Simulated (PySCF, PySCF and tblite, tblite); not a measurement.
# C6H10ClF: a path driven as ring inversion, and NMR exchange, part 2 of 3

PySCF and tblite. Atoms count from 0.

## (12) Shieldings, saddle of leg 2: PBE0/pcSseg-1 in benzene

Job settings and geometry (Å):

```
{"job": {"kind": "nmr", "xc": "PBE0", "basis": "pcSseg-1", "solvent": "benzene", "pop": false}, "charge": 0, "multiplicity": 1}
F      0.763606     2.475543    -0.311160
C      0.336414     1.234385    -0.768961
C     -1.090425     1.027615    -0.225815
C     -1.457853    -0.346976     0.367829
C     -0.352128    -1.394791     0.270916
C      0.956014    -0.754436     0.696136
Cl     2.218247    -2.005387     0.931303
C      1.410155     0.202208    -0.390904
H      0.315672     1.344456    -1.860068
H     -1.223881     1.785414     0.548209
H     -1.790425     1.272782    -1.025009
H     -2.349875    -0.730773    -0.128029
H     -1.707220    -0.216576     1.422422
H     -0.596513    -2.240616     0.914577
H     -0.254428    -1.764751    -0.751625
H      0.848160    -0.250544     1.659530
H      2.302259     0.746298    -0.075493
H      1.672220    -0.383852    -1.273857
```

The program printed:

```text
coarse grid: 15432 points
cycle   1  E = -794.0046941355  dE =  9.062e-01  |g| = 5.461e-01  |ddm| = 3.716e+00
cycle   2  E = -793.9824754289  dE =  2.222e-02  |g| = 7.008e-01  |ddm| = 8.869e-01
cycle   3  E = -794.0629617753  dE = -8.049e-02  |g| = 6.782e-02  |ddm| = 4.780e-01
cycle   4  E = -794.0636911439  dE = -7.294e-04  |g| = 3.168e-02  |ddm| = 7.093e-02
cycle   5  E = -794.0638947561  dE = -2.036e-04  |g| = 5.704e-03  |ddm| = 2.866e-02
cycle   6  E = -794.0639017299  dE = -6.974e-06  |g| = 1.849e-03  |ddm| = 7.903e-03
final grid: 144320 points
cycle   7  E = -794.1201391142  dE = -5.526e-05  |g| = 1.039e-02  |ddm| = 3.422e-02
cycle   8  E = -794.1201189655  dE =  2.015e-05  |g| = 1.404e-02  |ddm| = 2.134e-02
cycle   9  E = -794.1201657282  dE = -4.676e-05  |g| = 1.311e-03  |ddm| = 1.264e-02
cycle  10  E = -794.1201659953  dE = -2.671e-07  |g| = 3.499e-04  |ddm| = 1.313e-03
cycle  11  E = -794.1201660160  dE = -2.067e-08  |g| = 6.638e-05  |ddm| = 2.622e-04
cycle  12  E = -794.1201660168  dE = -8.145e-10  |g| = 2.168e-05  |ddm| = 8.475e-05
converged SCF energy = -794.1201660168

GIAO shielding tensors (ppm)
atom      isotropic    diamagn.    paramagn.     s11        s22        s33       span
  0 F      343.133     473.430    -130.297    250.532    372.709    406.157    155.625
  1 C       95.711     241.148    -145.437     58.622     79.425    149.085     90.463
  2 C      159.926     245.512     -85.586    136.183    166.030    177.564     41.381
  3 C      165.157     245.533     -80.376    152.483    169.279    173.708     21.225
  4 C      149.183     247.210     -98.027    138.919    143.576    165.052     26.133
  5 C      124.915     244.118    -119.203     92.290    116.188    166.266     73.976
  6 Cl     771.686    1145.986    -374.300    577.633    672.218   1065.208    487.574
  7 C      138.409     246.966    -108.557    120.970    130.330    163.927     42.956
  8 H       26.498      28.928      -2.430     24.023     25.592     29.878      5.854
  9 H       29.852      29.511       0.341     25.044     29.202     35.310     10.266
 10 H       29.257      28.871       0.386     23.765     28.447     35.559     11.794
 11 H       29.902      29.142       0.760     24.217     28.193     37.295     13.078
 12 H       29.802      29.757       0.045     24.575     28.676     36.154     11.580
 13 H       29.728      29.712       0.016     24.517     29.508     35.160     10.643
 14 H       30.496      30.409       0.087     26.920     29.619     34.949      8.030
 15 H       27.774      29.740      -1.966     22.792     29.113     31.419      8.627
 16 H       29.082      29.237      -0.155     24.514     29.146     33.588      9.074
 17 H       29.619      29.814      -0.195     25.467     30.227     33.165      7.698
```

It took 24 s on 1 thread of AMD EPYC 7B13, shared host; peak memory 0.95 GiB.

In short: HOMO -8.30 eV, LUMO 0.67 eV; dipole 2.78 D.

## (13) Shieldings, end: PBE0/pcSseg-1 in benzene

Job settings and geometry (Å):

```
{"job": {"kind": "nmr", "xc": "PBE0", "basis": "pcSseg-1", "solvent": "benzene", "pop": false}, "charge": 0, "multiplicity": 1}
F      0.439371     2.070264     0.708720
C      0.308416     1.363436    -0.475064
C     -1.118712     0.837288    -0.585739
C     -1.395550    -0.206621     0.493230
C     -0.386839    -1.350342     0.406120
C      1.018638    -0.794906     0.576910
Cl     2.212626    -2.128809     0.480783
C      1.339378     0.236274    -0.496565
H      0.521547     2.088864    -1.271295
H     -1.813881     1.672285    -0.484563
H     -1.246866     0.400332    -1.577213
H     -2.407747    -0.596135     0.378135
H     -1.323565     0.267140     1.473973
H     -0.589192    -2.090846     1.181235
H     -0.466021    -1.844448    -0.564765
H      1.138080    -0.353412     1.569668
H      2.334563     0.651664    -0.328719
H      1.322388    -0.234215    -1.480724
```

The program printed:

```text
coarse grid: 15432 points
cycle   1  E = -794.0241969496  dE =  9.270e-01  |g| = 5.390e-01  |ddm| = 3.700e+00
cycle   2  E = -794.0037066796  dE =  2.049e-02  |g| = 6.842e-01  |ddm| = 8.943e-01
cycle   3  E = -794.0817457501  dE = -7.804e-02  |g| = 6.680e-02  |ddm| = 4.924e-01
cycle   4  E = -794.0824213219  dE = -6.756e-04  |g| = 3.107e-02  |ddm| = 7.074e-02
cycle   5  E = -794.0826091919  dE = -1.879e-04  |g| = 5.816e-03  |ddm| = 2.791e-02
cycle   6  E = -794.0826163198  dE = -7.128e-06  |g| = 1.767e-03  |ddm| = 7.565e-03
final grid: 144320 points
cycle   7  E = -794.1384917989  dE = -6.203e-05  |g| = 1.075e-02  |ddm| = 3.339e-02
cycle   8  E = -794.1384697542  dE =  2.204e-05  |g| = 1.474e-02  |ddm| = 2.172e-02
cycle   9  E = -794.1385196062  dE = -4.985e-05  |g| = 1.213e-03  |ddm| = 1.279e-02
cycle  10  E = -794.1385198357  dE = -2.295e-07  |g| = 3.521e-04  |ddm| = 1.292e-03
cycle  11  E = -794.1385198579  dE = -2.214e-08  |g| = 6.658e-05  |ddm| = 2.749e-04
cycle  12  E = -794.1385198587  dE = -8.472e-10  |g| = 1.960e-05  |ddm| = 8.666e-05
converged SCF energy = -794.1385198587

GIAO shielding tensors (ppm)
atom      isotropic    diamagn.    paramagn.     s11        s22        s33       span
  0 F      390.746     476.153     -85.407    330.093    415.002    427.143     97.050
  1 C       94.440     242.276    -147.837     61.338     78.600    143.382     82.044
  2 C      153.450     247.937     -94.487    144.173    154.037    162.140     17.967
  3 C      162.958     246.566     -83.607    152.617    160.993    175.265     22.648
  4 C      146.161     246.742    -100.581    133.690    143.617    161.176     27.486
  5 C      125.311     244.001    -118.689     91.190    119.749    164.995     73.805
  6 Cl     776.502    1145.880    -369.378    569.659    688.006   1071.841    502.182
  7 C      141.225     247.909    -106.685    125.326    138.836    159.512     34.186
  8 H       26.542      28.927      -2.386     23.424     25.486     30.715      7.291
  9 H       29.674      29.046       0.627     25.392     27.196     36.433     11.041
 10 H       30.440      30.243       0.197     27.311     27.752     36.258      8.946
 11 H       30.004      29.099       0.905     24.422     27.833     37.756     13.333
 12 H       29.834      30.208      -0.374     26.556     27.886     35.059      8.503
 13 H       29.465      29.400       0.065     24.281     29.185     34.930     10.649
 14 H       30.258      30.015       0.244     26.398     30.086     34.291      7.893
 15 H       27.494      29.502      -2.008     22.602     28.691     31.189      8.587
 16 H       29.086      29.295      -0.209     24.515     28.615     34.128      9.612
 17 H       30.168      30.077       0.091     26.986     29.396     34.123      7.137
```

Wall time 24 s (1 thread of AMD EPYC 7B13, shared host); peak memory 1.1 GiB.

Key values: HOMO -8.28 eV, LUMO 0.76 eV; dipole 2.77 D.

## (14) Single-point energy, saddle of leg 1: PBE0/pcSseg-1 in benzene

Job settings and geometry (Å):

```
{"job": {"kind": "sp", "xc": "PBE0", "basis": "pcSseg-1", "solvent": "benzene", "pop": false}, "charge": 0, "multiplicity": 1}
F      0.506079     2.442605     0.231275
C      0.251708     1.343755    -0.586366
C     -1.193069     0.901347    -0.308989
C     -1.345603    -0.586100    -0.021558
C     -0.303779    -1.008584     1.004368
C      1.072097    -0.979317     0.363768
Cl     1.176803    -2.342282    -0.814060
C      1.395211     0.336793    -0.353093
H      0.338279     1.744154    -1.603486
H     -1.530200     1.462591     0.565766
H     -1.830252     1.186676    -1.146707
H     -1.209502    -1.168490    -0.934019
H     -2.351719    -0.776598     0.353321
H     -0.311956    -0.316295     1.849588
H     -0.509288    -2.011575     1.380241
H      1.845972    -1.204005     1.101163
H      2.145768     0.872201     0.233126
H      1.853451     0.103124    -1.314335
```

The program printed:

```text
coarse grid: 15432 points
cycle   1  E = -794.0032494758  dE =  9.114e-01  |g| = 5.528e-01  |ddm| = 3.682e+00
cycle   2  E = -793.9799592830  dE =  2.329e-02  |g| = 7.089e-01  |ddm| = 8.786e-01
cycle   3  E = -794.0634274627  dE = -8.347e-02  |g| = 6.655e-02  |ddm| = 4.702e-01
cycle   4  E = -794.0641158611  dE = -6.884e-04  |g| = 3.231e-02  |ddm| = 7.068e-02
cycle   5  E = -794.0643251193  dE = -2.093e-04  |g| = 5.629e-03  |ddm| = 2.792e-02
cycle   6  E = -794.0643318770  dE = -6.758e-06  |g| = 1.670e-03  |ddm| = 7.455e-03
final grid: 144320 points
cycle   7  E = -794.1196990340  dE = -5.333e-05  |g| = 1.016e-02  |ddm| = 3.288e-02
cycle   8  E = -794.1196796795  dE =  1.935e-05  |g| = 1.387e-02  |ddm| = 1.966e-02
cycle   9  E = -794.1197237256  dE = -4.405e-05  |g| = 1.208e-03  |ddm| = 1.156e-02
cycle  10  E = -794.1197239461  dE = -2.205e-07  |g| = 3.355e-04  |ddm| = 1.155e-03
cycle  11  E = -794.1197239657  dE = -1.952e-08  |g| = 5.717e-05  |ddm| = 2.617e-04
cycle  12  E = -794.1197239663  dE = -6.246e-10  |g| = 1.712e-05  |ddm| = 7.401e-05
converged SCF energy = -794.1197239663
```

Wall time 12 s (1 thread of AMD EPYC 7B13, shared host); peak memory 0.71 GiB.

In short: HOMO -8.25 eV, LUMO 0.71 eV; dipole 0.96 D.

**Single-point energy, minimum 1: PBE0/pcSseg-1 in benzene**

Job settings and geometry (Å):

```
{"job": {"kind": "sp", "xc": "PBE0", "basis": "pcSseg-1", "solvent": "benzene", "pop": false}, "charge": 0, "multiplicity": 1}
F      0.897608     2.389161    -0.010753
C      0.296577     1.327424    -0.667476
C     -1.046525     1.034713     0.007006
C     -1.388662    -0.446325    -0.110468
C     -0.379659    -1.305857     0.664046
C      1.012787    -0.671482     0.649561
Cl     2.259999    -1.950845     0.795456
C      1.242459     0.123091    -0.626687
H      0.166345     1.667238    -1.702297
H     -0.968068     1.311731     1.059953
H     -1.830779     1.646481    -0.439962
H     -1.390343    -0.725652    -1.165513
H     -2.391478    -0.625793     0.277382
H     -0.704700    -1.429663     1.697897
H     -0.332009    -2.298125     0.213593
H      1.162924    -0.021774     1.514899
H      2.270278     0.486806    -0.667822
H      1.070559    -0.514001    -1.494380
```

The program printed:

```text
coarse grid: 15432 points
cycle   1  E = -794.0126327689  dE =  9.206e-01  |g| = 5.411e-01  |ddm| = 3.732e+00
cycle   2  E = -793.9924748226  dE =  2.016e-02  |g| = 6.865e-01  |ddm| = 8.938e-01
cycle   3  E = -794.0702218373  dE = -7.775e-02  |g| = 6.606e-02  |ddm| = 4.827e-01
cycle   4  E = -794.0708863599  dE = -6.645e-04  |g| = 3.201e-02  |ddm| = 6.990e-02
cycle   5  E = -794.0710924085  dE = -2.060e-04  |g| = 5.804e-03  |ddm| = 2.883e-02
cycle   6  E = -794.0710995902  dE = -7.182e-06  |g| = 1.834e-03  |ddm| = 7.816e-03
final grid: 144320 points
cycle   7  E = -794.1276539537  dE = -6.611e-05  |g| = 9.979e-03  |ddm| = 4.112e-02
cycle   8  E = -794.1276349490  dE =  1.900e-05  |g| = 1.362e-02  |ddm| = 2.021e-02
cycle   9  E = -794.1276781788  dE = -4.323e-05  |g| = 1.244e-03  |ddm| = 1.197e-02
cycle  10  E = -794.1276784179  dE = -2.392e-07  |g| = 3.536e-04  |ddm| = 1.310e-03
cycle  11  E = -794.1276784393  dE = -2.135e-08  |g| = 7.089e-05  |ddm| = 2.730e-04
cycle  12  E = -794.1276784402  dE = -9.361e-10  |g| = 2.026e-05  |ddm| = 8.409e-05
converged SCF energy = -794.1276784402
```

Wall time 12 s (1 thread of AMD EPYC 7B13, shared host); peak memory 0.71 GiB.

This run: HOMO -8.26 eV, LUMO 0.69 eV; dipole 3.06 D.

## (15) Barriers, rates and exchange

Job settings and geometry (Å):

```
{"job": {"smiles": "F[C@@H]1CCC[C@@H](Cl)C1", "charge": 0, "mult": 1, "motion": "ring", "what": "6-membered ring", "atoms": [1, 2, 3, 4, 5, 7], "ring": [1, 2, 3, 4, 5, 7], "study": "path", "level": {"kind": "nmr", "xc": "PBE0", "basis": "pcSseg-1", "solvent": "benzene"}, "fields": [60, 500, 800], "first": 4, "seed": 429, "kind": "path"}, "charge": 0, "multiplicity": 1}
F      0.592561     2.465035    -1.019704
C      0.287684     1.125603    -0.850652
C     -1.074662     0.998481    -0.180667
C     -1.399433    -0.473749     0.051271
C     -0.323551    -1.133639     0.910262
C      1.057303    -0.978128     0.286519
Cl     1.139252    -1.926422    -1.237585
C      1.381623     0.479579    -0.005001
H      0.270728     0.692549    -1.858296
H     -1.049181     1.535081     0.770571
H     -1.833608     1.464099    -0.811143
H     -1.458981    -0.988814    -0.909051
H     -2.368184    -0.565609     0.543892
H     -0.301013    -0.664842     1.897302
H     -0.548878    -2.192787     1.043569
H      1.823572    -1.413409     0.933297
H      1.455372     1.019093     0.942659
H      2.340639     0.564196    -0.518898
```

The program printed:

```text
stationary points (kcal/mol above the start)
  n  kind          group   xTB      DFT    lowest mode
  0  minimum      C1       0.00     0.00     113.9
  1  saddle       C1       8.48    11.19    -112.4
  2  intermediate C1       4.58     6.25      67.1
  3  saddle       C1       9.21    11.15    -157.8
  4  minimum      C1       0.04    -0.56     108.0

GFN2-xTB energies: T/K, barrier G, reaction G (kcal/mol), k forward, k back (1/s)
 150.00     9.09     0.01      0.159      0.167
 200.00     9.10    -0.00        381        377
 250.00     9.13    -0.03   3.95e+04   3.75e+04
 298.15     9.17    -0.05   7.75e+05   7.16e+05
 350.00     9.25    -0.07   7.55e+06   6.83e+06
 400.00     9.33    -0.09   3.84e+07   3.43e+07
 500.00     9.56    -0.13   3.68e+08   3.22e+08

PBE0/pcSseg-1 + D3(BJ), IEF-PCM benzene energies: T/K, barrier G, reaction G (kcal/mol), k forward, k back (1/s)
 150.00    11.20    -0.59   9.72e-05   1.35e-05
 200.00    11.27    -0.61        1.3      0.281
 250.00    11.37    -0.63        389        109
 298.15    11.49    -0.65   1.54e+04   5.14e+03
 350.00    11.63    -0.67   2.61e+05    9.9e+04
 400.00    11.79    -0.69   1.98e+06   8.27e+05
 500.00    12.15    -0.74   3.37e+07    1.6e+07
```

Barriers by level (kcal/mol; entropies in cal/(mol K)). Zero-point and thermal terms come from xTB in every row. ΔG‡ leaves symmetry out; the rate counts one path and all 2 saddles; effective ΔG‡, where given, is the barrier that would give that rate by Eyring's equation alone:

```tsv
level	ΔE‡	with zero-point	ΔH‡	ΔS‡	ΔG‡ (298 K)	ΔE of reaction	k at 298 K (1/s)	effective ΔG‡
GFN2-xTB	9.21	9.17	8.95	-0.7	9.17	0.04	7.8e+05	9.42
PBE0/pcSseg-1 + D3(BJ), IEF-PCM benzene	11.19	11.16	10.79	-2.3	11.49	-0.56	1.5e+04	11.74
```

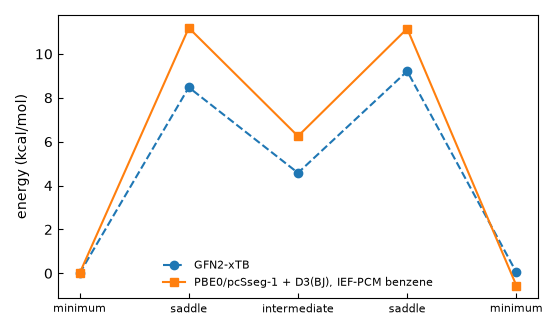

The xTB stationary points, at both levels.

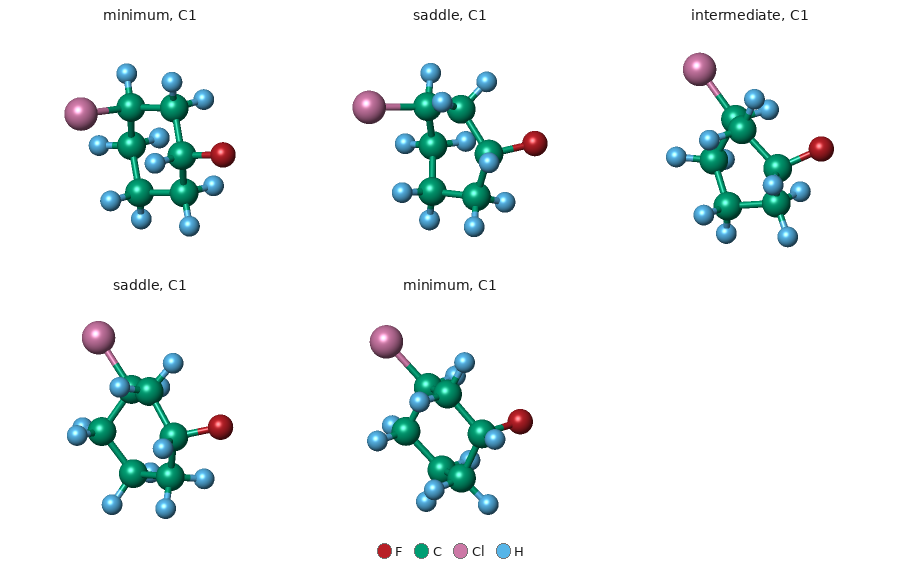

The stationary points in order.

Sites that the driver pairs across this motion, and where their lines would merge (no couplings; faster rotations or exchange between molecules can average them sooner):

```tsv
nucleus	sites: shielding (ppm)	proton frequency (MHz)	spread (Hz)	coalescence (K)	lines at 298 K
¹⁹F	F0: 386.0; F0 (end): 390.7	800	3574	287	–
¹³C	C4: 150.3; C4 (end): 146.2	800	834	267	–
¹H	H17: 29.16; H17 (end): 30.17	800	807	267	–
¹H	H10: 29.44; H10 (end): 30.44	800	799	267	–
¹H	H16: 29.94; H16 (end): 29.09	800	686	265	–
¹³C	C2: 150.2; C2 (end): 153.4	800	656	264	–
¹³C	C5: 122.5; C5 (end): 125.3	800	568	263	–
¹H	H13: 30.13; H13 (end): 29.46	800	532	262	–
```

Rows that set an atom against itself at the end compare its shielding in the two forms.

## (16) Shieldings, start: revPBE/pcSseg-1 in benzene

Job settings and geometry (Å):

```
{"job": {"kind": "nmr", "xc": "revPBE", "basis": "pcSseg-1", "solvent": "benzene", "pop": false}, "charge": 0, "multiplicity": 1}
F      0.592561     2.465035    -1.019704
C      0.287684     1.125603    -0.850652
C     -1.074662     0.998481    -0.180667
C     -1.399433    -0.473749     0.051271
C     -0.323551    -1.133639     0.910262
C      1.057303    -0.978128     0.286519
Cl     1.139252    -1.926422    -1.237585
C      1.381623     0.479579    -0.005001
H      0.270728     0.692549    -1.858296
H     -1.049181     1.535081     0.770571
H     -1.833608     1.464099    -0.811143
H     -1.458981    -0.988814    -0.909051
H     -2.368184    -0.565609     0.543892
H     -0.301013    -0.664842     1.897302
H     -0.548878    -2.192787     1.043569
H      1.823572    -1.413409     0.933297
H      1.455372     1.019093     0.942659
H      2.340639     0.564196    -0.518898
```

The program printed:

```text
coarse grid: 15432 points
cycle   1  E = -794.3130169865  dE =  6.767e-01  |g| = 6.295e-01  |ddm| = 3.761e+00
cycle   2  E = -794.2164717267  dE =  9.655e-02  |g| = 9.614e-01  |ddm| = 1.470e+00
cycle   3  E = -794.3984776670  dE = -1.820e-01  |g| = 9.498e-02  |ddm| = 9.008e-01
cycle   4  E = -794.3999616425  dE = -1.484e-03  |g| = 4.188e-02  |ddm| = 1.154e-01
cycle   5  E = -794.4002682828  dE = -3.066e-04  |g| = 1.096e-02  |ddm| = 4.072e-02
cycle   6  E = -794.4002915776  dE = -2.329e-05  |g| = 3.249e-03  |ddm| = 1.378e-02
cycle   7  E = -794.4002936635  dE = -2.086e-06  |g| = 1.050e-03  |ddm| = 4.217e-03
final grid: 144320 points
cycle   8  E = -794.4703549173  dE = -1.155e-04  |g| = 1.384e-02  |ddm| = 6.194e-02
cycle   9  E = -794.4702810709  dE =  7.385e-05  |g| = 2.235e-02  |ddm| = 3.046e-02
cycle  10  E = -794.4703970491  dE = -1.160e-04  |g| = 3.632e-03  |ddm| = 2.082e-02
cycle  11  E = -794.4703991151  dE = -2.066e-06  |g| = 9.169e-04  |ddm| = 4.243e-03
cycle  12  E = -794.4703992672  dE = -1.521e-07  |g| = 1.308e-04  |ddm| = 8.030e-04
cycle  13  E = -794.4703992710  dE = -3.824e-09  |g| = 4.591e-05  |ddm| = 1.966e-04
cycle  14  E = -794.4703992715  dE = -4.945e-10  |g| = 1.077e-05  |ddm| = 5.381e-05
converged SCF energy = -794.4703992715

GIAO shielding tensors (ppm)
atom      isotropic    diamagn.    paramagn.     s11        s22        s33       span
  0 F      369.363     470.691    -101.328    339.219    368.825    400.045     60.827
  1 C       88.926     243.336    -154.410     49.191     68.618    148.969     99.777
  2 C      144.215     247.513    -103.299    133.880    145.417    153.347     19.466
  3 C      158.984     247.170     -88.186    146.652    160.562    169.738     23.086
  4 C      144.529     246.903    -102.374    133.895    141.726    157.965     24.070
  5 C      115.925     247.820    -131.895     86.160    114.083    147.532     61.371
  6 Cl     780.795    1147.457    -366.662    545.908    750.868   1045.609    499.701
  7 C      137.189     247.491    -110.301    125.803    134.396    151.368     25.565
  8 H       26.364      29.696      -3.332     22.583     26.472     30.038      7.456
  9 H       30.363      30.573      -0.210     27.327     28.712     35.049      7.722
 10 H       29.472      29.084       0.388     25.468     27.758     35.190      9.721
 11 H       29.545      30.091      -0.546     25.757     29.245     33.634      7.877
 12 H       30.031      29.021       1.010     24.656     28.004     37.433     12.777
 13 H       30.105      30.575      -0.470     26.493     27.588     36.233      9.740
 14 H       29.812      29.562       0.250     25.559     28.148     35.729     10.170
 15 H       27.027      29.793      -2.766     22.375     26.068     32.638     10.263
 16 H       29.969      30.525      -0.556     27.335     27.685     34.887      7.553
 17 H       29.193      29.481      -0.288     25.403     28.469     33.707      8.304
```

Wall time 22 s (1 thread of AMD EPYC 7B13, shared host); peak memory 0.8 GiB.

This run: HOMO -6.79 eV, LUMO -0.08 eV; dipole 2.46 D.

## (17) Single-point energy, saddle of leg 2: revPBE/pcSseg-1 in benzene

Job settings and geometry (Å):

```
{"job": {"kind": "sp", "xc": "revPBE", "basis": "pcSseg-1", "solvent": "benzene", "pop": false}, "charge": 0, "multiplicity": 1}
F      0.763606     2.475543    -0.311160
C      0.336414     1.234385    -0.768961
C     -1.090425     1.027615    -0.225815
C     -1.457853    -0.346976     0.367829
C     -0.352128    -1.394791     0.270916
C      0.956014    -0.754436     0.696136
Cl     2.218247    -2.005387     0.931303
C      1.410155     0.202208    -0.390904
H      0.315672     1.344456    -1.860068
H     -1.223881     1.785414     0.548209
H     -1.790425     1.272782    -1.025009
H     -2.349875    -0.730773    -0.128029
H     -1.707220    -0.216576     1.422422
H     -0.596513    -2.240616     0.914577
H     -0.254428    -1.764751    -0.751625
H      0.848160    -0.250544     1.659530
H      2.302259     0.746298    -0.075493
H      1.672220    -0.383852    -1.273857
```

The program printed:

```text
coarse grid: 15432 points
cycle   1  E = -794.2980401524  dE =  6.555e-01  |g| = 6.359e-01  |ddm| = 3.797e+00
cycle   2  E = -794.1957159954  dE =  1.023e-01  |g| = 9.889e-01  |ddm| = 1.375e+00
cycle   3  E = -794.3834757592  dE = -1.878e-01  |g| = 1.117e-01  |ddm| = 8.384e-01
cycle   4  E = -794.3856299048  dE = -2.154e-03  |g| = 4.424e-02  |ddm| = 1.268e-01
cycle   5  E = -794.3859827874  dE = -3.529e-04  |g| = 1.090e-02  |ddm| = 3.943e-02
cycle   6  E = -794.3860064189  dE = -2.363e-05  |g| = 3.393e-03  |ddm| = 1.375e-02
cycle   7  E = -794.3860086168  dE = -2.198e-06  |g| = 1.057e-03  |ddm| = 4.221e-03
final grid: 144320 points
cycle   8  E = -794.4554153188  dE = -9.932e-05  |g| = 1.409e-02  |ddm| = 5.284e-02
cycle   9  E = -794.4553408413  dE =  7.448e-05  |g| = 2.211e-02  |ddm| = 3.162e-02
cycle  10  E = -794.4554603962  dE = -1.196e-04  |g| = 3.651e-03  |ddm| = 2.153e-02
cycle  11  E = -794.4554626640  dE = -2.268e-06  |g| = 8.501e-04  |ddm| = 4.151e-03
cycle  12  E = -794.4554627906  dE = -1.266e-07  |g| = 1.503e-04  |ddm| = 6.824e-04
cycle  13  E = -794.4554627957  dE = -5.126e-09  |g| = 4.094e-05  |ddm| = 2.170e-04
cycle  14  E = -794.4554627961  dE = -3.711e-10  |g| = 9.468e-06  |ddm| = 4.695e-05
converged SCF energy = -794.4554627961
```

Run time: 11 s. Hardware: 1 thread of AMD EPYC 7B13, shared host; peak memory 0.67 GiB.

Key values: HOMO -6.79 eV, LUMO -0.22 eV; dipole 2.63 D.

[end of part 2 of 3]
